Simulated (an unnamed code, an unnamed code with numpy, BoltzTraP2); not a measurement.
# Carriers in Cu3SeBr (invented, started as antiperovskite), part 3 of 3

Aim: where do the bands of Cu3SeBr (invented, started as antiperovskite) have their extrema, how heavy are electrons and holes, and what Seebeck coefficient follows?

unnamed code; DFT LDA, scalar-relativistic, plane waves, PAW.

So far, gap on the ground-state mesh (eV): step 3 (rough relaxation) 1.05; step 4 (relaxing the structure) 1.06; step 7 (curvature at the band edges) 1.06.

## Step 8: Transport from the interpolated bands

Boltzmann transport with one relaxation time: doping only moves the chemical potential, and τ drops out of the Seebeck and Hall coefficients.

This step: DFT LDA, scalar-relativistic, plane waves, PAW (unnamed code with numpy post-processing).

Numbers from this step:

```yaml
hole_density_of_states_mass_at_300_k: 3.08 m_e, all valleys
electron_density_of_states_mass_at_300_k: 0.745 m_e, all valleys; rough where light
gap_used: 1.057 eV
```

Rigid bands, constant relaxation time; rows that the mesh does not resolve are left out; x, y and z agree. Transport, by row, the first 40 of 48 rows:

| T (K) | doping (cm^-3, + holes) | mu - E_VBM (eV) | S x (uV/K) | sigma/tau x (1/(Ω m s)) | kappa_e/tau x (W/(m K s)) | S² sigma/tau x (W/(m K² s)) | R_H, B along z (cm³/C) | Lorenz number (1e-8 V²/K²) | conductivity mass (m_e) | minority/majority carriers | mean S with tau ~ 1/DOS (uV/K) |
| --- | --- | --- | --- | --- | --- | --- | --- | --- | --- | --- | --- |
| 300 | -1.00e21 | 1.468 | -31.3 | 8.22e19 | 5.83e14 | 8.04e10 | -0.00503 | 2.37 | 0.343 | 2.90e-26 | -8.7 |
| 300 | -3.00e20 | 1.261 | -53.3 | 2.56e19 | 1.79e14 | 7.27e10 | -0.0162 | 2.33 | 0.331 | 3.00e-22 | -30.3 |
| 300 | -1.00e20 | 1.154 | -100.5 | 8.78e18 | 5.74e13 | 8.88e10 | -0.05 | 2.18 | 0.321 | 5.60e-20 | -67.4 |
| 300 | -3.00e19 | 1.089 | -176.9 | 2.69e18 | 1.62e13 | 8.41e10 | -0.169 | 2.01 | 0.314 | 2.30e-18 | -135.2 |
| 300 | -1.00e19 | 1.05 | -262.1 | 9.04e17 | 5.22e12 | 6.21e10 | -0.508 | 1.93 | 0.312 | 3.10e-17 | -216.3 |
| 300 | -3.00e18 | 1.015 | -362.3 | 2.72e17 | 1.54e12 | 3.57e10 | -1.7 | 1.89 | 0.311 | 4.00e-16 | -314.6 |
| 300 | -1.00e18 | 0.9858 | -456 | 9.06e16 | 5.12e11 | 1.88e10 | -5.1 | 1.88 | 0.311 | 3.70e-15 | -407.6 |
| 300 | -1.00e17 | 0.9258 | -653.9 | 9.07e15 | 5.11e10 | 3.88e9 | -51 | 1.88 | 0.311 | 3.80e-13 | -605.3 |
| 300 | 1.00e17 | 0.1864 | 840.3 | 2.71e15 | 1.61e10 | 1.92e9 | 78.8 | 1.98 | 1.04 | 3.80e-13 | 774.3 |
| 300 | 1.00e18 | 0.1268 | 642 | 2.71e16 | 1.61e11 | 1.12e10 | 7.88 | 1.98 | 1.04 | 3.80e-15 | 576 |
| 300 | 3.00e18 | 0.0983 | 547.5 | 8.13e16 | 4.84e11 | 2.44e10 | 2.63 | 1.98 | 1.04 | 4.20e-16 | 481.5 |
| 300 | 1.00e19 | 0.0668 | 444.3 | 2.71e17 | 1.61e12 | 5.34e10 | 0.786 | 1.99 | 1.04 | 3.70e-17 | 378.6 |
| 300 | 3.00e19 | 0.0372 | 351.3 | 8.08e17 | 4.85e12 | 9.97e10 | 0.261 | 2 | 1.05 | 3.90e-18 | 286.1 |
| 300 | 1.00e20 | 0.002 | 253 | 2.65e18 | 1.63e13 | 1.70e11 | 0.0772 | 2.05 | 1.06 | 3.00e-19 | 189.4 |
| 300 | 3.00e20 | -0.0371 | 172.2 | 7.67e18 | 4.99e13 | 2.27e11 | 0.0248 | 2.17 | 1.1 | 2.20e-20 | 110.7 |
| 300 | 1.00e21 | -0.0979 | 107.8 | 2.30e19 | 1.70e14 | 2.68e11 | 0.00657 | 2.46 | 1.22 | 6.40e-22 | 40.8 |
| 600 | -1.00e21 | 1.457 | -64.9 | 8.01e19 | 1.16e15 | 3.37e11 | -0.0051 | 2.42 | 0.352 | 2.90e-13 | -16.1 |
| 600 | -3.00e20 | 1.248 | -105.9 | 2.53e19 | 3.48e14 | 2.84e11 | -0.0164 | 2.29 | 0.335 | 5.50e-11 | -60.9 |
| 600 | -1.00e20 | 1.131 | -172.1 | 8.64e18 | 1.09e14 | 2.56e11 | -0.0496 | 2.1 | 0.326 | 1.60e-9 | -124 |
| 600 | -3.00e19 | 1.044 | -263.7 | 2.62e18 | 3.14e13 | 1.83e11 | -0.167 | 2 | 0.322 | 2.80e-8 | -212.1 |
| 600 | -1.00e19 | 0.9802 | -354.6 | 8.78e17 | 1.03e13 | 1.10e11 | -0.501 | 1.96 | 0.321 | 2.90e-7 | -301.6 |
| 600 | -3.00e18 | 0.9154 | -457 | 2.64e17 | 3.09e12 | 5.51e10 | -1.67 | 1.95 | 0.32 | 3.40e-6 | -403.5 |
| 600 | -1.00e18 | 0.8579 | -551.3 | 8.80e16 | 1.03e12 | 2.67e10 | -5.01 | 1.95 | 0.32 | 3.10e-5 | -497.6 |
| 600 | -1.00e17 | 0.7386 | -747.5 | 8.84e15 | 1.24e11 | 4.94e9 | -49.9 | 2.33 | 0.32 | 0.0031 | -695.3 |
| 600 | 1.00e17 | 0.4402 | 939.8 | 2.29e15 | 1.09e11 | 2.02e9 | 61.1 | 7.92 | 1.23 | 0.0031 | 635.6 |
| 600 | 1.00e18 | 0.3213 | 768 | 2.26e16 | 2.94e11 | 1.33e10 | 6.51 | 2.17 | 1.25 | 3.10e-5 | 674.8 |
| 600 | 3.00e18 | 0.2644 | 673.6 | 6.76e16 | 8.61e11 | 3.07e10 | 2.17 | 2.12 | 1.25 | 3.50e-6 | 582.7 |
| 600 | 1.00e19 | 0.202 | 570.2 | 2.25e17 | 2.86e12 | 7.32e10 | 0.651 | 2.12 | 1.25 | 3.10e-7 | 479.4 |
| 600 | 3.00e19 | 0.1446 | 476.2 | 6.74e17 | 8.57e12 | 1.53e11 | 0.216 | 2.12 | 1.25 | 3.40e-8 | 385.4 |
| 600 | 1.00e20 | 0.0804 | 374.7 | 2.23e18 | 2.84e13 | 3.13e11 | 0.064 | 2.12 | 1.26 | 3.00e-9 | 284 |
| 600 | 3.00e20 | 0.0184 | 286.2 | 6.56e18 | 8.37e13 | 5.38e11 | 0.0206 | 2.13 | 1.29 | 3.00e-10 | 195.5 |
| 600 | 1.00e21 | -0.0595 | 200.5 | 2.07e19 | 2.61e14 | 8.31e11 | 0.00543 | 2.11 | 1.36 | 2.00e-11 | 111.1 |
| 900 | -1.00e21 | 1.436 | -96.9 | 7.79e19 | 1.69e15 | 7.32e11 | -0.00514 | 2.41 | 0.362 | 1.00e-8 | -28.3 |
| 900 | -3.00e20 | 1.223 | -152.2 | 2.48e19 | 5.13e14 | 5.76e11 | -0.0166 | 2.29 | 0.34 | 5.40e-7 | -89.8 |
| 900 | -1.00e20 | 1.091 | -227 | 8.46e18 | 1.65e14 | 4.36e11 | -0.0498 | 2.17 | 0.333 | 9.00e-6 | -165.2 |
| 900 | -3.00e19 | 0.9787 | -322.9 | 2.56e18 | 4.87e13 | 2.67e11 | -0.166 | 2.11 | 0.33 | 1.30e-4 | -260.5 |
| 900 | -1.00e19 | 0.8881 | -414.8 | 8.58e17 | 1.67e13 | 1.48e11 | -0.498 | 2.16 | 0.329 | 0.0012 | -352.3 |
| 900 | -3.00e18 | 0.7938 | -512.1 | 2.62e17 | 6.80e12 | 6.86e10 | -1.63 | 2.89 | 0.328 | 0.014 | -453.7 |
| 900 | -1.00e18 | 0.7153 | -566.5 | 9.77e16 | 6.98e12 | 3.14e10 | -4.26 | 7.93 | - | 0.1 | -537.7 |
| 900 | -1.00e17 | 0.6375 | -450.6 | 4.11e16 | 1.30e13 | 8.35e9 | -8.53 | 35.2 | - | 0.76 | -606.6 |

Mean of the diagonal. Seebeck coefficient against p-type doping:

| p-type doping (cm^-3) | 300 K (μV/K) | 600 K (μV/K) | 900 K (μV/K) |
| --- | --- | --- | --- |
| 1.0e17 | 840 | 940 | -337 |
| 1.0e18 | 642 | 768 | 324 |
| 3.0e18 | 548 | 674 | 648 |
| 1.0e19 | 444 | 570 | 629 |
| 3.0e19 | 351 | 476 | 542 |
| 1.0e20 | 253 | 375 | 440 |
| 3.0e20 | 172 | 286 | 348 |
| 1.0e21 | 108 | 200 | 252 |

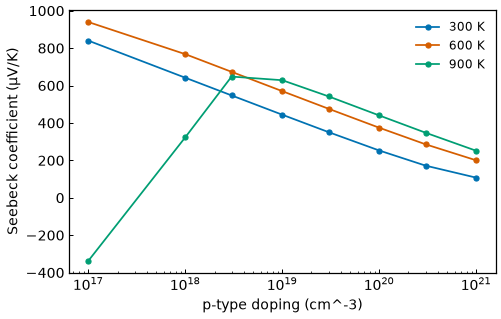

Seebeck coefficient against p-type doping.

The density of states has structure finer than the step of the table below, so its rows give means over 0.2 eV, whole bins alone (the curve runs from -1.5 to 2.54 eV). Peaks (eV: height): -1.08: 8.28, -0.78: 9.20, -0.24: 6.57, 2.14: 2.84.

Table of density of states by energy, zero at the valence-band maximum; means over each step:

| energy (eV) | density of states (states/eV/cell) |
| --- | --- |
| -1.4 | 10.1 |
| -1.2 | 5.61 |
| -1.0 | 6.83 |
| -0.8 | 7.36 |
| -0.6 | 4.16 |
| -0.4 | 5.05 |
| -0.2 | 4.33 |
| 0.0 | 0.394 |
| 0.2 | 0 |
| 0.4 | 0 |
| 0.6 | 0 |
| 0.8 | 0 |
| 1.0 | 0.0120 |
| 1.2 | 0.166 |
| 1.4 | 0.348 |
| 1.6 | 0.726 |
| 1.8 | 1.45 |
| 2.0 | 2.35 |
| 2.2 | 2.34 |
| 2.4 | 1.71 |

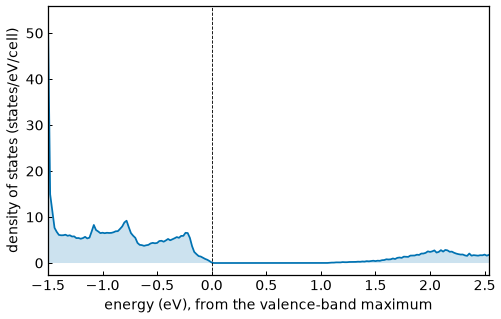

Density of states against energy.

The hot, lightly doped rows show conduction by both carriers. Its onset is set by the gap, which a semilocal level does not get right.

Settings: bands on 12×12×12 points, 599 star functions (5 a point), sums on 77×77×77; no shift of the gap.

The thermal density-of-states mass of electrons, 0.74 mₑ, agrees with 0.69 mₑ from the curvature and the valley count.

## Step 9: BoltzTraP2

A public code on the same bands checks the own sums.

This step: DFT LDA, scalar-relativistic, plane waves, PAW; rigid bands, constant relaxation time (BoltzTraP2 26.3.1).

Command:

```console
$ btp2 -vv -n 4 interpolate -m 5 -e -0.1 -E 0.1 boltztrap.boltztrap
$ btp2 -vv -n 4 integrate interpolation.bt2 250:800:250
```

Numbers of over 12 decimals in the logs are rounded to 6 here.

Log:

```text
[... loader messages cut ...]
INFO    │ successfully loaded a VASP calculation
INFO    │ Fermi energy: 0.367421
INFO    │ Number of independent second-order linear response tensors: 1
INFO    │ Nvalence (before BANDANA) = 80.0
INFO    │ BANDANA output
INFO    │ 27 0.255872 0.273493 True
INFO    │ 28 0.264339 0.273528 True
INFO    │ 29 0.264339 0.276721 True
INFO    │ 30 0.269742 0.282548 True
INFO    │ 31 0.273288 0.283632 True
INFO    │ 32 0.276532 0.289198 True
INFO    │ 33 0.284115 0.290571 True
INFO    │ 34 0.284630 0.293152 True
INFO    │ 35 0.284630 0.299850 True
INFO    │ 36 0.288979 0.320363 True
INFO    │ 37 0.288979 0.325700 True
INFO    │ 38 0.288979 0.347996 True
INFO    │ 39 0.295521 0.347996 True
INFO    │ 40 0.386844 0.509017 True
INFO    │ 41 0.397857 0.509017 True
INFO    │ 42 0.405971 0.528485 True
INFO    │ Nvalence (after BANDANA chops off low and high lying bands) = 26.0
INFO    │ there are 84 irreducible k points in the input
INFO    │ 420 irreducible k points have been requested
INFO    │ 48 unique rotations
INFO    │ 20160 total k points in the sphere
INFO    │ 567 irreducible k points have been generated
INFO    │ the interpolation took 0.0454 s
INFO    │ about to save the results to <dir>
INFO    │ saving the results took 0.0409 s
INFO    │ successfully loaded a BT2 calculation
INFO    │ Fermi energy: 0.367421
INFO    │ sucessfully loaded interpolation.bt2
INFO    │ rebuilding the bands took 0.176 s
INFO    │ computing the DOS took 0.135 s
INFO    │ smoothing the DOS took 0.000401 s
INFO    │ Temperatures: [250. 500. 750.]
INFO    │ Fermi level from DFT: 0.367421
INFO    │ Refined Fermi level: 0.367439
INFO    │ Intrinsic chemical potential for each T: [0.36743857 0.36743857 0.36743857]
INFO    │ Chemical potentials: [0.27671839 0.27711369 0.27750898 0.27790428 0.27829957 0.27869487
INFO    │  ...
INFO    │ computing the FD moments took 0.0936 s
INFO    │ trace output file: interpolation.trace
INFO    │ conductivity/seebeck output file: interpolation.condtens
INFO    │ Hall coefficient output file: interpolation.halltens
INFO    │ JSON output fi
```

Elapsed: 2.6 s, on 4 threads of AMD EPYC 9R45, shared host; peak memory 0.65 GiB; 3 s of CPU time.

Resolved: 1.6 or more steps of the interpolation mesh to the thermal or Fermi wavevector, and some 400 points in the thermal shell; interpolated between the rows of .condtens and .halltens to the stated doping; x, y and z agree. Transport, by row:

| T (K) | doping (cm^-3, + holes) | mu - E_VBM (eV) | S x (uV/K) | sigma/tau x (1/(Ω m s)) | kappa_e/tau x (W/(m K s)) | R_H xyz, B along z (cm³/C) | resolved by the mesh |
| --- | --- | --- | --- | --- | --- | --- | --- |
| 250 | -1.00e21 | 1.47 | -25.6 | 9.96e19 | 4.37e14 | -0.0039 | no |
| 250 | -3.00e20 | 1.262 | -36.9 | 3.02e19 | 1.38e14 | -0.0132 | no |
| 250 | -1.00e20 | 1.155 | -75 | 7.45e18 | 5.55e13 | -0.0621 | no |
| 250 | -3.00e19 | 1.094 | -141.1 | 3.08e18 | 1.18e13 | -0.144 | no |
| 250 | -1.00e19 | 1.059 | -247.4 | 9.82e17 | 3.22e12 | -0.458 | no |
| 250 | -1.00e18 | 1.003 | -454.6 | 8.82e16 | 2.98e11 | -5.23 | no |
| 250 | 1.00e18 | 0.0981 | 611.9 | 2.92e16 | 1.39e11 | 7.85 | yes |
| 250 | 1.00e19 | 0.0479 | 414.7 | 2.90e17 | 1.39e12 | 0.784 | yes |
| 250 | 3.00e19 | 0.0229 | 322.7 | 8.60e17 | 4.17e12 | 0.26 | yes |
| 250 | 1.00e20 | -0.0074 | 227.5 | 2.78e18 | 1.38e13 | 0.0772 | yes |
| 250 | 3.00e20 | -0.0429 | 148.9 | 8.00e18 | 4.07e13 | 0.0249 | no |
| 250 | 1.00e21 | -0.1019 | 89.5 | 2.31e19 | 1.47e14 | 0.00666 | yes |
| 500 | -1.00e21 | 1.461 | -56.2 | 8.51e19 | 9.02e14 | -0.00471 | no |
| 500 | -3.00e20 | 1.254 | -84.2 | 2.64e19 | 2.80e14 | -0.0156 | no |
| 500 | -1.00e20 | 1.14 | -154.4 | 8.45e18 | 9.45e13 | -0.0515 | no |
| 500 | -3.00e19 | 1.062 | -234.6 | 2.66e18 | 2.76e13 | -0.166 | no |
| 500 | -1.00e19 | 1.006 | -325.3 | 8.97e17 | 8.76e12 | -0.495 | no |
| 500 | -1.00e18 | 0.9033 | -522.7 | 8.97e16 | 8.50e11 | -4.96 | no |
| 500 | 1.00e18 | 0.2517 | 732.7 | 2.42e16 | 2.61e11 | 6.96 | yes |
| 500 | 1.00e19 | 0.1522 | 534.8 | 2.42e17 | 2.62e12 | 0.695 | yes |
| 500 | 3.00e19 | 0.1042 | 441.1 | 7.22e17 | 7.84e12 | 0.231 | yes |
| 500 | 1.00e20 | 0.0499 | 340.5 | 2.38e18 | 2.61e13 | 0.0684 | yes |
| 500 | 3.00e20 | -0.0038 | 254.1 | 6.95e18 | 7.74e13 | 0.022 | yes |
| 500 | 1.00e21 | -0.0745 | 175 | 2.15e19 | 2.44e14 | 0.00579 | yes |
| 750 | -1.00e21 | 1.447 | -81.4 | 8.03e19 | 1.39e15 | -0.005 | no |
| 750 | -3.00e20 | 1.237 | -128.4 | 2.53e19 | 4.30e14 | -0.0164 | no |
| 750 | -1.00e20 | 1.113 | -202.2 | 8.53e18 | 1.36e14 | -0.0499 | yes |
| 750 | -3.00e19 | 1.014 | -294.7 | 2.59e18 | 4.05e13 | -0.166 | yes |
| 750 | -1.00e19 | 0.9363 | -386 | 8.69e17 | 1.34e13 | -0.498 | yes |
| 750 | -1.00e18 | 0.7849 | -580.8 | 8.75e16 | 1.55e12 | -4.95 | yes |
| 750 | 1.00e18 | 0.4309 | 775.1 | 2.14e16 | 1.24e12 | 5.17 | yes |
| 750 | 1.00e19 | 0.2822 | 609.1 | 2.10e17 | 3.09e12 | 0.573 | yes |
| 750 | 3.00e19 | 0.2108 | 515.1 | 6.28e17 | 9.00e12 | 0.19 | yes |
| 750 | 1.00e20 | 0.1315 | 412.9 | 2.08e18 | 2.97e13 | 0.0564 | yes |
| 750 | 3.00e20 | 0.0566 | 322.1 | 6.15e18 | 8.74e13 | 0.0182 | yes |
| 750 | 1.00e21 | -0.0335 | 229.7 | 1.96e19 | 2.73e14 | 0.00485 | yes |

## Step 10: Summary of results

```yaml
gap: 1.057 eV, direct
valence_band_maximum: M
conduction_band_minimum: M
electron_masses_m: 0.151, 0.491, 0.491
electron_valleys: 3
hole_valleys: 3
hole_masses_along_100_from_the_top_branch_down_m: 0.911, 0.911
hole_masses_along_111_from_the_top_branch_down_m: 1.26, 0.305
seebeck_coefficient_at_300_k_n_type_1e19_cm_minus3_x_y_z: -262, -262, -262 µV/K
seebeck_coefficient_at_300_k_p_type_1e19_cm_minus3_x_y_z: 444, 444, 444 µV/K
```

What this shows: Cu3SeBr (invented, started as antiperovskite) has a direct gap of 1.06 eV at this level, from M to M, with conductivity masses of 0.28 mₑ (from the curvature) for electrons and 1.0 mₑ (thermal average) for holes. The conduction valley is strongly anisotropic: its heaviest mass is 3.3 times its lightest. The valence top is 2-fold degenerate, so holes have several branches whose masses depend on direction. At 1e20 cm⁻³ and 300 K the power factor over τ is larger for holes, by a factor of 1.9; equal relaxation times are assumed, which favours heavy bands. At low doping and high temperature, carriers excited across this gap cut the Seebeck coefficient and raise the Lorenz number. Between 1e17 and 1e18 cm⁻³ the Seebeck coefficient of holes falls by 198 µV/K, the (k/e) ln 10 = 198 µV/K a decade of a non-degenerate gas. Semilocal functionals usually give gaps that are too small, and light masses that are too light along with them. Spin–orbit coupling is left out, which can shift and split bands of the heavier elements. The structure was built on a prototype and is not known to exist; its stability against other structures was not tested. A zone-centre mode is imaginary: this structure is unstable and would distort. An elastic constant combination is negative: this structure is mechanically unstable.

[Launcher and loader lines and one remark on files are left out of these logs.]

[Logs are printed without paths, hosts, clocks, repeated set-up lines and the standing remarks that a program may print on its own settings, such as how far it seeks lower states.]

[Hosts, paths, dates, database ids (printed as entryN), source tags and the programs' standing remarks are cut or masked in the printed files.]
